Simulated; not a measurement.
**Geometry relaxation of SiH3O2 (charge +1)**

System: SiH3O2, charge +1, SMILES O[SiH+]O.
Method: RKS SPW92 (LDA)/def2-TZVP.

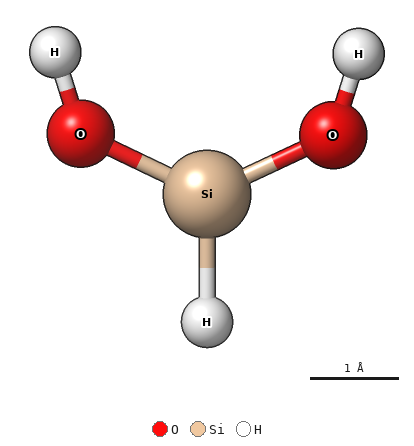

Figure 1. The starting structure (ball-and-stick view, seen on its broad side).

Input file:
```yaml
crystal:
  periodic: [false, false, false]
  atoms:
    - { symbol: O, position_ang: [-1.150751, -0.240282, -0.851219] }
    - { symbol: Si, position_ang: [0.190343, 0.406331, -0.272064] }
    - { symbol: O, position_ang: [1.032691, -0.011163, 1.01947] }
    - { symbol: H, position_ang: [-1.708802, -0.987929, -0.555227] }
    - { symbol: H, position_ang: [0.723585, 1.544247, -1.033905] }
    - { symbol: H, position_ang: [0.912924, -0.711215, 1.692945] }
total_charge: 1
basis:
  gaussian: { orbitals: def2-TZVP }
hamiltonian:
  xc: lda
output:
  forces: true
relax:
  f_tol: 0.003
  max_steps: 120
```

Run as:
```bash
dft run input.yaml --threads 1 --pin off --max-ram 2560MiB --backend cpu --events-out ev --progress --plain --runs-dir out
```

What the program printed:
```
The last accepted step is kept in [file] (removed where the run ends without a failure and the disk answers)
Engine: dft, aarch64-unknown-linux-gnu
Functional definition: SPW92
  exchange = slater_x
  correlation = pw_c
686 factors; their error is unknown
mean field evaluation 1: about -11929.6916 eV, gradient 1.3e2 eV
mean field evaluation 2: about -11818.5138 eV, gradient 2.4e2 eV
mean field evaluation 4: about -11955.3597 eV, gradient 1.2e1 eV
mean field evaluation 8: about -11955.6981 eV, gradient 3.7e-2 eV
mean field evaluation 16: about -11955.6860 eV, gradient 1.8e-5 eV
mean field -11955.68600054 eV, -439.3633566649 hartree, gradient 1.8e-5 eV, S^2 0.000000; 0 other end points of the search recorded, 0 dependent functions left out
the calculation of the forces begins
reference -11955.68603073 eV, -439.3633577741 hartree; 16, 16 occupied and 101, 101 virtual orbitals, 686 factors
relax step   1: F+E_penalty+E_count = -11955.68600054 eV  Δ(F+E_penalty+E_count) = +0.000e0 eV  max|allowed force component| = 1.147e0 eV/Å  Δτ_max = 0.0000 Å  (26 SCF iters, accepted)
these checks for a lower state are left out or cut short: starts, cluster_reference, orbital_swaps, neighbouring_geometries, increment
686 factors; their error is unknown
mean field -11955.72151363 eV, -439.3646617468 hartree, gradient 1.3e-5 eV, S^2 0.000000; 0 other end points of the search recorded, 0 dependent functions left out
the calculation of the forces begins
reference -11955.72154371 eV, -439.3646628521 hartree; 16, 16 occupied and 101, 101 virtual orbitals, 686 factors
relax step   2: F+E_penalty+E_count = -11955.72151363 eV  Δ(F+E_penalty+E_count) = -3.551e-2 eV  max|allowed force component| = 6.367e-1 eV/Å  Δτ_max = 0.0185 Å  (29 SCF iters, accepted)
these checks for a lower state are left out or cut short: starts, cluster_reference, orbital_swaps, neighbouring_geometries, increment
686 factors; their error is unknown
mean field -11955.73521108 eV, -439.3651651189 hartree, gradient 1.2e-5 eV, S^2 0.000000; 0 other end points of the search recorded, 0 dependent functions left out
the calculation of the forces begins
reference -11955.73524104 eV, -439.3651662197 hartree; 16, 16 occupied and 101, 101 virtual orbitals, 686 factors
relax step   3: F+E_penalty+E_count = -11955.73521108 eV  Δ(F+E_penalty+E_count) = -1.370e-2 eV  max|allowed force component| = 1.076e-1 eV/Å  Δτ_max = 0.0178 Å  (29 SCF iters, accepted)
these checks for a lower state are left out or cut short: starts, cluster_reference, orbital_swaps, neighbouring_geometries, increment
686 factors; their error is unknown
mean field evaluation 32: about -11955.7462 eV, gradient 5.9e-4 eV
mean field -11955.73572428 eV, -439.3651839784 hartree, gradient 1.3e-5 eV, S^2 0.000000; 0 other end points of the search recorded, 0 dependent functions left out
the calculation of the forces begins
reference -11955.73575420 eV, -439.3651850781 hartree; 16, 16 occupied and 101, 101 virtual orbitals, 686 factors
relax step   4: F+E_penalty+E_count = -11955.73572428 eV  Δ(F+E_penalty+E_count) = -5.132e-4 eV  max|allowed force component| = 5.524e-2 eV/Å  Δτ_max = 0.0049 Å  (30 SCF iters, accepted)
these checks for a lower state are left out or cut short: starts, cluster_reference, orbital_swaps, neighbouring_geometries, increment
686 factors; their error is unknown
mean field -11955.73821328 eV, -439.3652754477 hartree, gradient 1.2e-5 eV, S^2 0.000000; 0 other end points of the search recorded, 0 dependent functions left out
the calculation of the forces begins
reference -11955.73824318 eV, -439.3652765465 hartree; 16, 16 occupied and 101, 101 virtual orbitals, 686 factors
relax step   5: F+E_penalty+E_count = -11955.73821328 eV  Δ(F+E_penalty+E_count) = -2.489e-3 eV  max|allowed force component| = 2.491e-2 eV/Å  Δτ_max = 0.0376 Å  (29 SCF iters, accepted)
these checks for a lower state are left out or cut short: starts, cluster_reference, orbital_swaps, neighbouring_geometries, increment
686 factors; their error is unknown
mean field -11955.73830125 eV, -439.3652786803 hartree, gradient 1.2e-5 eV, S^2 0.000000; 0 other end points of the search recorded, 0 dependent functions left out
the calculation of the forces begins
reference -11955.73833115 eV, -439.3652797792 hartree; 16, 16 occupied and 101, 101 virtual orbitals, 686 factors
relax step   6: F+E_penalty+E_count = -11955.73830125 eV  Δ(F+E_penalty+E_count) = -8.796e-5 eV  max|allowed force component| = 1.388e-3 eV/Å  Δτ_max = 0.0060 Å  (30 SCF iters, accepted)
686 factors; their error is unknown
mean field evaluation 64: about -11955.7383 eV, gradient 1.9e-2 eV
```

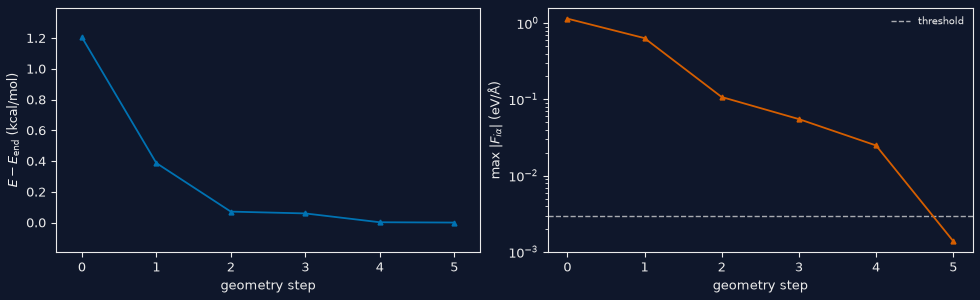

Figure 2. Progress of the relaxation, step by step (the first geometry is step 0 here and step 1 in the log).

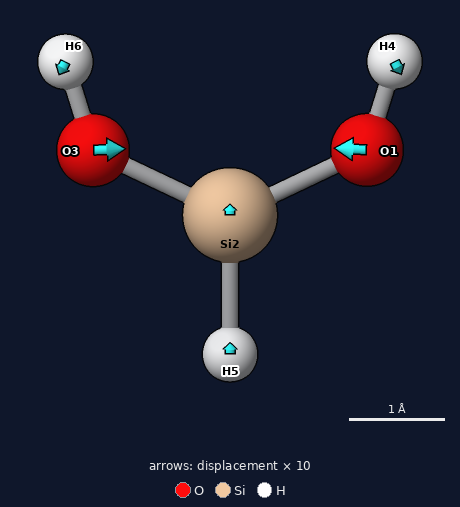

Figure 3. The starting structure with the displacements as teal arrows, magnified 10 times (ball-and-stick view, seen on its broad side). The two geometries are laid on each other by the best rigid fit. The energy falls by 1.21 kcal/mol in 5 geometry steps. The largest force component goes from 1.1 to 0.0014 eV/Å. The largest moves after the best rigid fit, 0.036 Å, are those of O1 and O3. By element the largest moves are O 0.036 Å, H 0.017 Å, Si 0.013 Å. Among the contacts that change: O1–Si2 1.598 → 1.561 Å. Among the angles that change: Si2–O1–H4 132.7° → 135.6°. (Atoms are counted from 1 in the order of the input.)

```
mean field -11955.73830125 eV, -439.3652786803 hartree, gradient 6.9e-5 eV, S^2 0.000000; 1 other end points of the search recorded, 0 dependent functions left out
the calculation of the forces begins
reference -11955.73833115 eV, -439.3652797792 hartree; 16, 16 occupied and 101, 101 virtual orbitals, 686 factors
Total energy: -11955.73833115 eV, -439.3652797792 hartree
Atom 0 at    -1.123968    -0.239274    -0.827244 Å, force    -0.000548    -0.000240    -0.000293 eV/Å
Atom 1 at     0.185847     0.396604    -0.265505 Å, force     0.000250     0.000343    -0.000004 eV/Å
Atom 2 at     1.004931    -0.014973     0.997541 Å, force    -0.000052    -0.000395     0.000337 eV/Å
Atom 3 at    -1.709496    -0.976852    -0.567602 Å, force    -0.000678     0.000383    -0.001107 eV/Å
Atom 4 at     0.718687     1.533976    -1.026956 Å, force    -0.000359    -0.000839     0.000549 eV/Å
Atom 5 at     0.923989    -0.699492     1.689766 Å, force     0.001388     0.000749     0.000518 eV/Å
Dipole moment:    -0.127054    -0.270993     0.181318 e Å
```

Trajectory as extended XYZ (Å, eV, eV/Å), 6 frames, from step=1 to step=6:
```
6
Properties=species:S:1:pos:R:3:forces:R:3 step=1 energy=-11955.68600
O    -1.1508   -0.2403   -0.8512    1.1471   0.5581   0.4884
Si    0.1903    0.4063   -0.2721   -0.4455  -0.9501   0.6360
O     1.0327   -0.0112    1.0195   -0.7141   0.3643  -1.1055
H    -1.7088   -0.9879   -0.5552    0.0404   0.0179   0.0203
H     0.7236    1.5442   -1.0339    0.0001   0.0000   0.0001
H     0.9129   -0.7112    1.6929   -0.0280   0.0098  -0.0393
6
Properties=species:S:1:pos:R:3:forces:R:3 step=2 energy=-11955.72151
O    -1.1385   -0.2375   -0.8427    0.6367   0.2747   0.3103
Si    0.1889    0.4033   -0.2701   -0.2179  -0.4642   0.3106
O     1.0221   -0.0105    1.0086   -0.4303   0.1638  -0.6033
H    -1.6944   -0.9851   -0.5441    0.0010   0.0148  -0.0148
H     0.7222    1.5413   -1.0319   -0.0019  -0.0042   0.0029
H     0.8997   -0.7115    1.6801    0.0125   0.0152  -0.0057
6
Properties=species:S:1:pos:R:3:forces:R:3 step=3 energy=-11955.73521
O    -1.1243   -0.2348   -0.8322   -0.0020  -0.0678   0.0739
Si    0.1875    0.4002   -0.2679    0.0503   0.1076  -0.0722
O     1.0092   -0.0105    0.9964   -0.0637  -0.0736   0.0212
H    -1.6808   -0.9817   -0.5344   -0.0368   0.0133  -0.0504
H     0.7206    1.5378   -1.0296   -0.0008  -0.0017   0.0012
H     0.8879   -0.7110    1.6678    0.0530   0.0223   0.0262
6
Properties=species:S:1:pos:R:3:forces:R:3 step=4 energy=-11955.73572
O    -1.1215   -0.2348   -0.8293    0.0182  -0.0262   0.0365
Si    0.1915    0.4005   -0.2695   -0.0232   0.0338  -0.0255
O     1.0076   -0.0124    0.9968   -0.0236  -0.0251  -0.0037
H    -1.6811   -0.9797   -0.5359   -0.0552  -0.0213  -0.0307
H     0.7159    1.5374   -1.0310    0.0405   0.0503  -0.0297
H     0.8875   -0.7110    1.6688    0.0434  -0.0115   0.0531
6
Properties=species:S:1:pos:R:3:forces:R:3 step=5 energy=-11955.73821
O    -1.1240   -0.2386   -0.8277    0.0191   0.0138   0.0021
Si    0.1863    0.3970   -0.2657    0.0005   0.0057  -0.0040
O     1.0056   -0.0144    0.9976   -0.0067   0.0112  -0.0199
H    -1.7054   -0.9771   -0.5635   -0.0231  -0.0206   0.0008
H     0.7184    1.5340   -1.0272    0.0045   0.0070  -0.0040
H     0.9191   -0.7008    1.6866    0.0057  -0.0171   0.0249
6
Properties=species:S:1:pos:R:3:forces:R:3 step=6 energy=-11955.73830
O    -1.1240   -0.2393   -0.8272   -0.0005  -0.0002  -0.0003
Si    0.1858    0.3966   -0.2655    0.0003   0.0003   0.0000
O     1.0049   -0.0150    0.9975   -0.0001  -0.0004   0.0003
H    -1.7095   -0.9769   -0.5676   -0.0007   0.0004  -0.0011
H     0.7187    1.5340   -1.0270   -0.0004  -0.0008   0.0005
H     0.9240   -0.6995    1.6898    0.0014   0.0007   0.0005
```

Key numbers:

| quantity | value |
| --- | --- |
| outcome | converged |
| total energy | −11955.7383 eV |
| mean-field energy | −11955.7383 eV |
| largest force (length of the vector) at the end | 0.002 eV/Å |
| hardware | 1 thread of Arm Neoverse V2, 112 GiB of memory available, shared host |
| wall time | 9.5 s |
| peak memory | 0.16 GiB |
